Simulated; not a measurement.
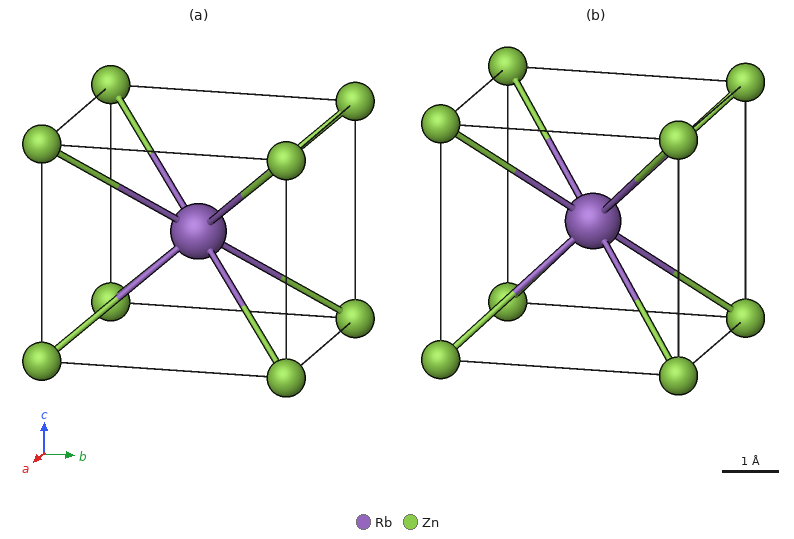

The structure of a crystal of RbZn (built on the CuAu (L1_0)_123 type) before (left) and after (right) a relaxation, at one scale.

The picture is a ball-and-stick view of the cell of the calculation, seen slightly off an axis.

Computed with DFT PBE, scalar-relativistic, plane waves, PAW; settings changed.

Input
```yaml
crystal:
  lattice:
    - [4.5730570345, 0.0, 0.0]
    - [0.0, 4.5730570345, 0.0]
    - [0.0, 0.0, 4.0338681396]
  atoms:
    - { symbol: Rb, position: [0.5, 0.5, 0.5] }
    - { symbol: Zn, position: [0.0, 0.0, 0.0] }
basis:
  ecutwfc: 420
kpoints:
  mp_grid: { grid: [12, 12, 14] }
hamiltonian:
  xc: pbe
scf:
  occupations: { method: gaussian, width: 0.1 }
  mixing: { algorithm: anderson, beta: 0.9 }
output:
  forces: true
  eigenvalues: true
  stress: true
relax:
  adjacent_minimum: "off"
  f_tol: 0.01
  max_steps: 80
  cell: { stress_tol: 0.05 }
```

Command:
```bash
dft run input.yaml --threads 1 --pin off --max-ram 2560MiB --backend cpu --events-out ev --progress --plain --runs-dir out
```

Summarise the run.

The energy falls by 5.6 meV per atom in 5 accepted moves (6 points after the start). All forces vanish by symmetry, so only the cell relaxes. Pressure: 0.16 GPa at the start and 0.00 GPa at the end. The SCF was repeated once at an unchanged geometry on a basis and grid sized afresh for the cell, which shifted the energy by 0.1 meV per atom at most. No atom moves by more than 0.005 Å relative to the cell. The drawn cell changes as follows: a = b 4.573 → 4.449 Å (−2.7 %), c 4.034 → 4.378 Å (+8.5 %); the volume changes by +2.7 %. Near-neighbour distances that change, for instance: Rb1–Rb1 4.034 → 4.378 Å, Rb1–Rb1 (another image) 4.573 → 4.449 Å, Rb1–Zn2 3.811 → 3.832 Å. The space group stays P4/mmm (No. 123).

The run behind this (2 atoms in its input) needed 1.9 min of wall time on one thread of Intel Xeon Platinum 8488C (Sapphire Rapids), with a peak memory of 0.57 GiB. The host was shared with other jobs. The program was a development build.
